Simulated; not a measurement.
# Mo2S4 sheet: levels of theory, part 2 of 2

The task, for Mo2S4 sheet: compare levels of theory; the runs are relaxing the atoms and single point.

unnamed code; DFT LDA, scalar-relativistic, plane waves, PAW, and further levels as typed in the inputs. Earlier steps stand in the parts before.

### 5 Single point: HSE06 with spin-orbit coupling, mesh 6×6×1

It takes the final geometry of step 2.

File input.yaml:

```yaml
crystal:
  lattice:
    - [3.1916, 0.0, 0.0]
    - [-1.5958, 2.7640066787, 0.0]
    - [0.0, 0.0, 42.3539999998]
  atoms:
    - { symbol: S, position: [0.6666666667, 0.3333333333, 0.2154377039] }
    - { symbol: Mo, position: [0.3333333333, 0.6666666667, 0.2515089049] }
    - { symbol: S, position: [0.6666666667, 0.3333333333, 0.2876524025] }
    - { symbol: S, position: [0.3333333333, 0.6666666667, 0.3563717746] }
    - { symbol: Mo, position: [0.6666666667, 0.3333333333, 0.3925152723] }
    - { symbol: S, position: [0.3333333333, 0.6666666667, 0.4285864733] }
  periodic: [true, true, false]
scf:
  occupations: { method: gaussian, width: 0.01 }
  n_extra_bands: 8
output:
  eigenvalues: true
  eigenstates:
    kpoints:
      - [0.0, 0.0, 0.0]
      - [0.016667, 0.016667, 0.0]
      - [0.033333, 0.033333, 0.0]
      - [0.05, 0.05, 0.0]
      - [0.066667, 0.066667, 0.0]
      - [0.1, 0.1, 0.0]
      - [0.133333, 0.133333, 0.0]
      - [0.166667, 0.166667, 0.0]
      - [0.2, 0.2, 0.0]
      - [0.233333, 0.233333, 0.0]
      - [0.25, 0.25, 0.0]
      - [0.266667, 0.266667, 0.0]
      - [0.283333, 0.283333, 0.0]
      - [0.3, 0.3, 0.0]
      - [0.316667, 0.316667, 0.0]
      - [0.333333, 0.333333, 0.0]
      - [0.35, 0.35, 0.0]
      - [0.366667, 0.366667, 0.0]
      - [0.383333, 0.383333, 0.0]
      - [0.4, 0.4, 0.0]
      - [0.025, 0.0, 0.0]
      - [0.05, 0.0, 0.0]
      - [0.075, 0.0, 0.0]
      - [0.1, 0.0, 0.0]
      - [0.5, 0.0, 0.0]
    top_band: c8
    e_range: [-2.5, 3]
  write_density: true
  write_potential: true
  elf: true
  volumetric_format: npy
kpoints:
  mp_grid: { grid: [6, 6, 1] }
hamiltonian:
  xc: hse06
  pseudopotentials: { kind: paw_fr }
magnetization:
  noncollinear: true
  spin_orbit: true
```

Started as:

```
> dft run input.yaml --threads 8 --pin off --max-ram 24576MiB --backend cpu --events-out ev --progress --plain --runs-dir out
```

Log:

```text
Warning: RAYON_NUM_THREADS=8 ignored (pool sized by the plan → 8); use --threads N
scf.n_extra_bands = 8 over 52 filled bands (N_el = 52.0): the run solves 60 bands
Engine: dft, x86_64-unknown-linux-gnu
Pseudopotentials: kind: paw_fr
Pseudopotential: S, paw_fr, valence charge 6, recommended cutoff 420 eV (normal), S.paw#standard-fr
Pseudopotential: Mo, paw_fr, valence charge 14, recommended cutoff 420 eV (normal), Mo.paw#standard-fr
Functional definition: HSE06
  parameter a = 0.25
  parameter omega = 0.11/bohr
  exchange = pbe_x - a*pbe_x_sr(omega) + a*exact_x_sr(omega)
  correlation = pbe_c
non-collinear run that drives no moment, with spin-orbit: no starting moment large enough to seed its density (crystal.atoms[].spin), no starting occupations that ask for one, no magnetisation constraint and no magnetic field, so the semilocal B_xc is pinned to zero
Crystal: 6 atoms, lattice volume = 373.630 Å³
Basis set: ecut = 420 eV, 7389 PW (Γ)
Bands: 60, of which v1, the nominal top of the filled ones, is band 52 counted from 1 (51 counted from 0)
Symmetry: 12 space group operations + 12 with time reversal
Magnetic group: BNS 164.86 (UNI 1316), of the structure as read, at distance tolerance 7.2e-5 Å
k-points: 7 of 36
Projection manifold: j_resolved (fully-relativistic pseudo-atomic orbitals)
Non-local potential: S, projectors of the file, l = 0: 2, l = 1: 4, l = 2: 4
Non-local potential: Mo, projectors of the file, l = 0: 3, l = 1: 4, l = 2: 4, l = 3: 2
PAW form: soft (Blöchl's): semilocal exchange-correlation on the pseudo side does not see the compensation charge
PAW frozen core: S, regenerated for the run's functional, and the local potential with it (the file was generated under x = pbe(κ = 0.804, μ = 0.2195149727645171), c = pbe(β = 0.06672455060314922))
PAW frozen core: Mo, regenerated for the run's functional, and the local potential with it (the file was generated under x = pbe(κ = 0.804, μ = 0.2195149727645171), c = pbe(β = 0.06672455060314922))
PAW one-centre angular grid: S, 110 points (default); XC on 64 Gauss nodes
PAW one-centre angular grid: Mo, 590 points (default); XC on 96 Gauss nodes
Initial density: superposition of atomic densities (neutral atoms: chi_scale 0, normalization atom)
Initial wavefunctions: pseudopotential atomic-orbital guess
Functional: x = pbe(κ = 0.804, μ = 0.2195149727645171), c = pbe(β = 0.06672455060314922), warm-up for x = pbe(κ = 0.804, μ = 0.2195149727645171) + 0.25 (exact − pbe) at short range (hse, ω = 0.20786987370883472 Å⁻¹), c = pbe(β = 0.06672455060314922); HSE06 as pw.x's `hse` composes it (authors' and Libxc's form: `xc: wpbeh`)
iter 1 solved again at ethr=2.50e-2 eV; its pass at ethr=1.00e-1 eV (dr2=1.30e1 eV) is discarded
SCF iter   1: F=—  HF=-13530.750667 eV  |F-HF|=—  |Δ(HF+E_count)|=         —  Δρ=4.74e-2  dr2=1.30e1  dr2_m=0.00e0 (ungated)  ethr=2.50e-2  |M|=0.00e0 ∫|m|=0.00e0 μB  |m|>n=0.0e0 m-floor=0.0e0 τ_xc=0.0e0  β_m=0.30  ⟨swp⟩=2.6  Hψ=2430  notcnv=0
preconditioner: auto → none  [insulator: Δε(μ)=1.107 eV  Ē_g=8.470 eV  σ=0.010 eV  W_gap=1.00  n_scr=26 (ndim 8)  ℏωp=11.5 eV  f_vac=0.696  D(μ)=0.00/eV (n_scr^D=0)]
SCF iter   2: F=—  HF=-13528.896281 eV  |F-HF|=—  |Δ(HF+E_count)|=    1.85e0  Δρ=2.32e-2  dr2=6.56e0  dr2_m=0.00e0 (ungated)  ethr=2.50e-2  |M|=0.00e0 ∫|m|=0.00e0 μB  |m|>n=0.0e0 m-floor=0.0e0 τ_xc=0.0e0  β_m=0.26  ⟨swp⟩=4.4  Hψ=1137  notcnv=0  defer=6
iter 3 solved again at ethr=1.02e-3 eV; its pass at ethr=1.26e-2 eV (dr2=5.29e-1 eV) is discarded
SCF iter   3: F=—  HF=-13528.017376 eV  |F-HF|=—  |Δ(HF+E_count)|=   8.79e-1  Δρ=1.46e-2  dr2=6.39e-1  dr2_m=0.00e0 (ungated)  ethr=1.02e-3  |M|=0.00e0 ∫|m|=0.00e0 μB  |m|>n=0.0e0 m-floor=0.0e0 τ_xc=0.0e0  β_m=0.33  ⟨swp⟩=4.7  Hψ=2067  notcnv=0  defer=2
eigensolver tolerance schedule calibrated: the retry pair's looser diagonalisation under-reported the residual by θ = 0.17 (0.16/decade); ethr = c·dr2/N_el runs at the constant in force after the calibration composes with the one it found (an armed cap, an earlier calibration), c = 4.1e-2
SCF iter   4: F=—  HF=-13527.882855 eV  |F-HF|=—  |Δ(HF+E_count)|=   1.35e-1  Δρ=5.97e-3  dr2=7.05e-2  dr2_m=0.00e0 (ungated)  ethr=5.00e-4  |M|=0.00e0 ∫|m|=0.00e0 μB  |m|>n=0.0e0 m-floor=0.0e0 τ_xc=0.0e0  β_m=0.51  ⟨swp⟩=4.0  Hψ=1140  notcnv=0  defer=2
SCF iter   5: F=—  HF=-13527.900310 eV  |F-HF|=—  |Δ(HF+E_count)|=   1.75e-2  Δρ=2.70e-3  dr2=2.18e-1  dr2_m=0.00e0 (ungated)  ethr=5.51e-5  |M|=0.00e0 ∫|m|=0.00e0 μB  |m|>n=0.0e0 m-floor=0.0e0 τ_xc=0.0e0  β_m=0.35  ⟨swp⟩=6.4  Hψ=1479  notcnv=0  defer=20  recentre
SCF iter   6: F=—  HF=-13527.883084 eV  |F-HF|=—  |Δ(HF+E_count)|=   1.72e-2  Δρ=1.53e-3  dr2=4.33e-2  dr2_m=0.00e0 (ungated)  ethr=5.51e-5  |M|=0.00e0 ∫|m|=0.00e0 μB  |m|>n=0.0e0 m-floor=0.0e0 τ_xc=0.0e0  β_m=0.28  ⟨swp⟩=6.1  Hψ=1340  notcnv=0  defer=8
SCF iter   7: F=—  HF=-13527.878085 eV  |F-HF|=—  |Δ(HF+E_count)|=   5.00e-3  Δρ=1.89e-4  dr2=1.02e-4  dr2_m=0.00e0 (ungated)  ethr=3.39e-5  |M|=0.00e0 ∫|m|=0.00e0 μB  |m|>n=0.0e0 m-floor=0.0e0 τ_xc=0.0e0  β_m=0.45  ⟨swp⟩=4.9  Hψ=1168  notcnv=0  defer=14
SCF iter   8: F=-13527.878119 eV  HF=-13527.878174 eV  |F-HF|=5.47e-5  |Δ(HF+E_count)|=   8.92e-5  Δρ=9.79e-5  dr2=6.70e-5  dr2_m=0.00e0 (ungated)  ethr=8.00e-8  |M|=0.00e0 ∫|m|=0.00e0 μB  |m|>n=0.0e0 m-floor=0.0e0 τ_xc=0.0e0  ⟨swp⟩=7.3  Hψ=1688  notcnv=0  defer=2
SCF 1 stopped early in 8 iterations: F = -13527.878119 eV  dr2 = 6.70e-5
Projection manifold: j_resolved (fully-relativistic pseudo-atomic orbitals)
Initial density: handed on by an earlier stage of this run
Initial wavefunctions: those handed on with the density
Functional: x = pbe(κ = 0.804, μ = 0.2195149727645171) + 0.25 (exact − pbe) at short range (hse, ω = 0.20786987370883472 Å⁻¹), c = pbe(β = 0.06672455060314922); HSE06 as pw.x's `hse` composes it (authors' and Libxc's form: `xc: wpbeh`)
Exchange kernel: α = 0.2500, screened, ω = 0.2079 Å⁻¹, Wigner–Seitz truncation, v(0) = 1044.5556 eV·Å³, q-mesh 6×6×1, nearest image of the exchange supercell L = 19.15 Å, pair-density grid 20×20×288, without the augmentation charges, whose exchange is taken in its separable form by FFT convolution over the k-point mesh (the finest that the files' search goes to), smooth part of the exact exchange by density-matrix convolution
Frozen-core exchange: fock
[... 1 line left out ...]
preconditioner: auto → none  [insulator: Δε(μ)=1.351 eV  Ē_g=8.923 eV  σ=0.010 eV  W_gap=1.00  n_scr=26 (ndim 8)  ℏωp=11.5 eV  f_vac=0.701  D(μ)=0.00/eV (n_scr^D=0)]
[... 4 lines left out ...]
SCF iter   6: F=—  HF=-13529.404399 eV  |F-HF|=—  |Δ(HF+E_count)|=   1.07e-3  Δρ=1.64e-4  dr2=9.16e-5  dr2_m=0.00e0 (ungated)  ethr=1.84e-7  |M|=0.00e0 ∫|m|=0.00e0 μB  |m|>n=0.0e0 m-floor=0.0e0 τ_xc=0.0e0  β_m=0.50  ⟨swp⟩=5.0  Hψ=1442  notcnv=0
SCF iter   7: F=—  HF=-13529.404380 eV  |F-HF|=—  |Δ(HF+E_count)|=   1.86e-5  Δρ=5.86e-5  dr2=3.19e-5  dr2_m=0.00e0 (ungated)  ethr=6.78e-8  |M|=0.00e0 ∫|m|=0.00e0 μB  |m|>n=0.0e0 m-floor=0.0e0 τ_xc=0.0e0  β_m=0.62  ⟨swp⟩=3.4  Hψ=1015  notcnv=0
SCF iter   8: F=-13529.404374 eV  HF=-13529.404375 eV  |F-HF|=1.20e-6  |Δ(HF+E_count)|=   5.38e-6  Δρ=1.21e-5  dr2=6.21e-6  dr2_m=0.00e0 (ungated)  ethr=2.11e-8  |M|=0.00e0 ∫|m|=0.00e0 μB  |m|>n=0.0e0 m-floor=0.0e0 τ_xc=0.0e0  ⟨swp⟩=3.4  Hψ=977  notcnv=0
SCF 2 stopped early in 8 iterations: F = -13529.404374 eV  dr2 = 6.21e-6
hybrid outer 1: dexx = +2.449e-2 eV, tail = 5.36e-5 eV
Projection manifold: j_resolved (fully-relativistic pseudo-atomic orbitals)
Exchange kernel: α = 0.2500, screened, ω = 0.2079 Å⁻¹, Wigner–Seitz truncation, v(0) = 1044.5556 eV·Å³, q-mesh 6×6×1, nearest image of the exchange supercell L = 19.15 Å, pair-density grid 20×20×288, without the augmentation charges, whose exchange is taken in its separable form by FFT convolution over the k-point mesh (the finest that the files' search goes to), smooth part of the exact exchange by density-matrix convolution
Frozen-core exchange: fock
SCF iter   1: F=—  HF=-13529.404402 eV  |F-HF|=—  |Δ(HF+E_count)|=         —  Δρ=5.07e-5  dr2=1.55e-5  dr2_m=0.00e0 (ungated)  ethr=5.16e-7  |M|=0.00e0 ∫|m|=0.00e0 μB  |m|>n=0.0e0 m-floor=0.0e0 τ_xc=0.0e0  β_m=0.30  ⟨swp⟩=5.6  Hψ=1129  notcnv=0
preconditioner: auto → none  [insulator: Δε(μ)=1.278 eV  Ē_g=8.801 eV  σ=0.010 eV  W_gap=1.00  n_scr=26 (ndim 8)  ℏωp=11.5 eV  f_vac=0.701  D(μ)=0.00/eV (n_scr^D=0)]
iter 2 solved again at ethr=9.96e-10 eV; its pass at ethr=2.85e-8 eV (dr2=5.18e-7 eV) is discarded
SCF iter   2: F=—  HF=-13529.404399 eV  |F-HF|=—  |Δ(HF+E_count)|=   2.58e-6  Δρ=1.45e-5  dr2=1.97e-6  dr2_m=0.00e0 (ungated)  ethr=9.96e-10  |M|=0.00e0 ∫|m|=0.00e0 μB  |m|>n=0.0e0 m-floor=0.0e0 τ_xc=0.0e0  β_m=0.56  ⟨swp⟩=4.0  Hψ=1893  notcnv=0
eigensolver tolerance schedule: the retry pair's looser diagonalisation over-reported the residual by 0.32 of it (diagonalisation noise at 0.34 of the residual, at the tolerance the schedule requests for it); recorded, not acted on — ethr = c·dr2/N_el stays at c = 1.0e-1
SCF iter   3: F=—  HF=-13529.404412 eV  |F-HF|=—  |Δ(HF+E_count)|=   1.35e-5  Δρ=1.57e-5  dr2=5.92e-7  dr2_m=0.00e0 (ungated)  ethr=7.53e-10  |M|=0.00e0 ∫|m|=0.00e0 μB  |m|>n=0.0e0 m-floor=0.0e0 τ_xc=0.0e0  β_m=0.56  ⟨swp⟩=5.3  Hψ=1386  notcnv=0
SCF iter   4: F=—  HF=-13529.404412 eV  |F-HF|=—  |Δ(HF+E_count)|=   1.77e-7  Δρ=2.39e-6  dr2=5.73e-7  dr2_m=0.00e0 (ungated)  ethr=7.53e-10  |M|=0.00e0 ∫|m|=0.00e0 μB  |m|>n=0.0e0 m-floor=0.0e0 τ_xc=0.0e0  β_m=0.62  ⟨swp⟩=3.0  Hψ=939  notcnv=0
Mixer restart at iter 4: flushing history
SCF iter   5: F=-13529.404415 eV  HF=-13529.404415 eV  |F-HF|=3.41e-8  |Δ(HF+E_count)|=   2.22e-6  Δρ=5.64e-6  dr2=8.85e-8  dr2_m=0.00e0 (ungated)  ethr=3.24e-11  |M|=0.00e0 ∫|m|=0.00e0 μB  |m|>n=0.0e0 m-floor=0.0e0 τ_xc=0.0e0  ⟨swp⟩=6.4  Hψ=1657  notcnv=0  defer=2
SCF 3 converged in 5 iterations: F = -13529.404415 eV  dr2 = 8.85e-8
hybrid outer 2: dexx = +2.426e-5 eV, tail = 2.15e-7 eV, Δε = 2.71e-3 eV (about 1.46e-4 eV left of the loop's levels)
NSCF: frozen V_eff on 25 k-points
WARN: The output density's exchange-correlation potential varies sharply where the density is thin. Do not read a vacuum level from v_tot or v_xc, or from such a field of the output density. On a cell that repeats whose density bears no net charge and no dipole along the vacuum's axis use v_es (v_loc + v_h of the components); under efield.dipole_correction with no amplitude use v_es + v_field, which holds any external_charges[].barrier, or the levels of the report's work_function block, which leave it out; under a non-zero efield.amplitude the vacuum is tilted and has no level; on a cell that repeats and bears such a dipole with no correction it is tilted too, and efield.dipole_correction with no amplitude gives each side of its ramp a level where efield: is served; in a cell that repeats whose density bears a net charge (total_charge, or a fill off its count) it is curved and has none; of a slab under crystal.periodic whose density bears no net charge use v_es, which has a level on each side, short of where the two are joined; of another it falls or rises all the way out and has none; of a slab beside external_charges read slab_vacuum_level instead, which it has where they leave it neutral. The grid or the basis barely resolves most such structure, and the values can differ between equally converged runs; as a rule a tighter scf.convergence.dr2_threshold does not remove it. Where the density itself ripples (under the LDA too) a higher basis.ecutwfc lessens it. The files hold the spikes' plane waves up to the density's cutoff. Files: v_tot_of_output_density and the like, and their columns of v_z.tsv (output.write_potential); v_xc_of_output_density and the like, and their columns of v_comp_z.tsv (output.write_potential_components). Measured: with its Gaussian average of σ = 0.25 Å subtracted twice, the exchange-correlation potential is over 0.1 eV at 744 of the grid points where the equally averaged density (valence and model cores) is under 1e-3 e/Å³, and 0.434 eV at the most among them, at an averaged density of 3.2e-4 e/Å³. The input density's (outcome.potential() and, of a run that writes arrays, v_tot and v_xc) is over 0.1 eV, so measured, at 744 points of its own thin density, 0.434 eV at the most. See output.write_potential in the manual, Limitations
hybrid SCF converged: 2 outer / 13 inner (+8 warm-up), last move |dexx| = 2.43e-5 eV, tail = 2.15e-7 eV
Magnetization: |M| = 0.0000 μB,  M = (+0.0000, +0.0000, +0.0000) μB
Absolute magnetization: 0.0000 μB (∫|m|)
  site 0: m = (+0.0000, +0.0000, +0.0000) μB, |m| = 0.0000 μB  (R = 0.99 Å)
  site 1: m = (+0.0000, +0.0000, +0.0000) μB, |m| = 0.0000 μB  (R = 0.99 Å)
  site 2: m = (+0.0000, +0.0000, +0.0000) μB, |m| = 0.0000 μB  (R = 0.99 Å)
  site 3: m = (+0.0000, +0.0000, +0.0000) μB, |m| = 0.0000 μB  (R = 0.99 Å)
  site 4: m = (+0.0000, +0.0000, +0.0000) μB, |m| = 0.0000 μB  (R = 0.99 Å)
  site 5: m = (+0.0000, +0.0000, +0.0000) μB, |m| = 0.0000 μB  (R = 0.99 Å)
Free energy (F): -13529.404415 eV
Frozen-core exchange: fock
Harris-Foulkes:  -13529.404415 eV  (|F-HF|=3.41e-8)
Internal energy: -13529.404415 eV  (E = F + TS)
E sigma→0 (E₀):  -13529.404415 eV
Fermi energy:    -5.077027 eV
--- Per-component energies (eV) ---
  E_band       = -1250.715074
  E_kinetic    = 1308.885633
  E_local      = -194931.418308  (includes V_loc(G=0)·N_el)
  E_nonlocal   = 393.367991
  E_hartree    = 96587.477235
  E_xc         = -607.269607
  E_vxc        = -646.695054  (∫ρ·V_xc dr)
  E_exx        = -128.906892  (= α·E_x^exact, valence–valence)
  E_paw        = -8825.280231  (= ΣΔE_a)
  E_vpaw       = -292.009927  (= ΣTr[D̂ρ^β])
  E_aug_tail   = 0.000079  (compensation charges beyond the density's cutoff)
  E_ewald      = 92674.979336
  E_core_change = -1.239652  (= ΣΔE_core)
  E_smearing   = -0.000000  (= −TS)
  E_closure    = -0.000000  (closes the sum)
  Σ components = -13529.404415   (vs F -13529.404415, Δ=1.82e-12)
--- Band table (eV; the first three rows and the last of 7) ---
  k-point 0: bands = ["-71.2802", "-71.2802", "-71.2802", "-71.2802", "-45.6276", "-45.6276", "-45.6276", "-45.6276", "-43.1371", "-43.1371", "-43.1370", "-43.1370", "-42.9714", "-42.9714", "-42.9714", "-42.9714", "-22.3191", "-22.3191", "-22.1304", "-22.1304", "-20.7913", "-20.7913", "-20.4887", "-20.4887", "-13.2491", "-13.2491", "-12.5679", "-12.5679", "-9.7077", "-9.7077", "-9.6969", "-9.6969", "-9.6346", "-9.6346", "-9.6209", "-9.6209", "-9.0219", "-9.0219", "-8.3616", "-8.3616", "-8.3244", "-8.3244", "-8.2620", "-8.2620", "-8.2241", "-8.2241", "-7.7328", "-7.7328", "-6.5006", "-6.5006", "-5.7161", "-5.7161", "-3.0084", "-3.0084", "-2.9827", "-2.9827", "-2.9229", "-2.9229", "-2.8902", "-2.8902"]
  k-point 1: bands = ["-71.2692", "-71.2692", "-71.2692", "-71.2692", "-45.6596", "-45.6596", "-45.6595", "-45.6595", "-43.1560", "-43.1560", "-43.1558", "-43.1558", "-43.0395", "-43.0395", "-43.0395", "-43.0395", "-21.8825", "-21.8825", "-21.6984", "-21.6984", "-20.6117", "-20.6117", "-20.3464", "-20.3464", "-12.8007", "-12.8007", "-12.1418", "-12.1418", "-10.4917", "-10.4917", "-10.4426", "-10.4426", "-10.0252", "-10.0252", "-9.5459", "-9.5459", "-9.2184", "-9.2184", "-9.1923", "-9.1923", "-8.9251", "-8.9251", "-8.8795", "-8.8795", "-7.9360", "-7.9360", "-7.4083", "-7.4083", "-6.7757", "-6.7757", "-6.5272", "-6.5272", "-3.4307", "-3.4307", "-3.2174", "-3.2174", "-3.1455", "-3.1455", "-3.1166", "-3.1166"]
  k-point 2: bands = ["-71.2470", "-71.2470", "-71.2470", "-71.2470", "-45.7289", "-45.7289", "-45.7288", "-45.7288", "-43.2602", "-43.2602", "-43.2601", "-43.2601", "-43.0973", "-43.0973", "-43.0972", "-43.0972", "-20.8661", "-20.8661", "-20.7167", "-20.7167", "-20.1969", "-20.1969", "-20.0349", "-20.0349", "-12.6523", "-12.6523", "-12.3666", "-12.3666", "-11.4665", "-11.4665", "-11.1571", "-11.1571", "-11.0009", "-11.0009", "-10.6730", "-10.6730", "-9.8389", "-9.8389", "-9.7813", "-9.7813", "-8.4490", "-8.4490", "-8.2822", "-8.2822", "-8.2049", "-8.2049", "-8.0959", "-8.0959", "-7.6056", "-7.6056", "-7.4505", "-7.4505", "-3.6488", "-3.6488", "-3.5452", "-3.5452", "-3.4869", "-3.4869", "-3.1324", "-3.1324"]
  k-point 6: bands = ["-71.2303", "-71.2303", "-71.2303", "-71.2303", "-45.7867", "-45.7867", "-45.7675", "-45.7675", "-43.3289", "-43.3289", "-43.2842", "-43.2842", "-43.1821", "-43.1821", "-43.1680", "-43.1680", "-19.9215", "-19.9215", "-19.8508", "-19.8508", "-19.7524", "-19.7524", "-19.7468", "-19.7468", "-12.6634", "-12.6634", "-12.5479", "-12.5479", "-11.7807", "-11.7807", "-11.7417", "-11.7417", "-11.1539", "-11.1539", "-10.9723", "-10.9723", "-10.6684", "-10.6684", "-10.6497", "-10.6497", "-9.7486", "-9.7486", "-9.6972", "-9.6972", "-8.8275", "-8.8275", "-8.7957", "-8.7957", "-6.5792", "-6.5792", "-6.3653", "-6.3653", "-4.4383", "-4.4383", "-4.4206", "-4.4206", "-2.7852", "-2.7852", "-2.1586", "-2.1586"]
  the weakly bound empty levels are not read free of the cell's end (exact_exchange)
```

Run time: 15 min. Hardware: 8 threads of Intel Xeon Platinum 8488C (Sapphire Rapids), shared host; peak memory 16 GiB.

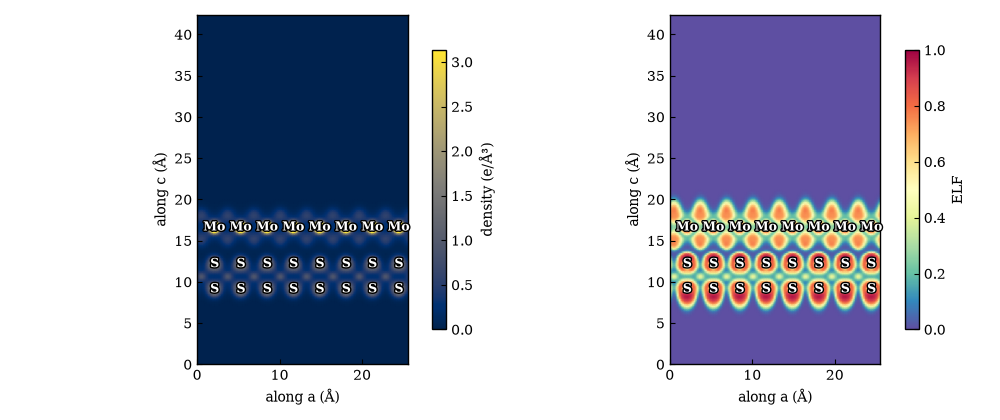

Density (left) and ELF (right) in a lattice plane of the grid's cell (edges 3.19 and 42.35 Å, at 0.333 of the third edge), which holds S and Mo. Only atoms in the plane are labelled; the density scale stops at 3.13 e/Å³. Both are smooth fields of the valence electrons: close to the nuclei they are not physical.

The highest ELF values outside the cores: 0.96 beside S, off the lines to its neighbours, 0.9 Å from S; 0.87 on the S–Mo line, 0.8 Å from S; 0.47 between the atoms, 1.8 Å from Mo.

### 6 Results

What follows sums up all 2 parts.

| step | level | k mesh | energy (eV) | gap on the mesh (eV) | time |
| --- | --- | --- | --- | --- | --- |
| 2 | LDA | 12×12×1 | -13169.575 | 0.81 | 11 s |
| 3 | LDA with spin-orbit coupling | 12×12×1 | -13171.850 | 0.80 | 27 s |
| 4 | r2SCAN with spin-orbit coupling | 12×12×1 | -13551.575 | 0.90 | 43 s |
| 5 | HSE06 with spin-orbit coupling | 6×6×1 | -13529.404 | 1.28 | 15 min |

Totals of different systems or levels have different zeros; only balanced differences at one level mean anything.

**Reading.** The rows set the runs side by side; convergence of the settings was not tested in this session.
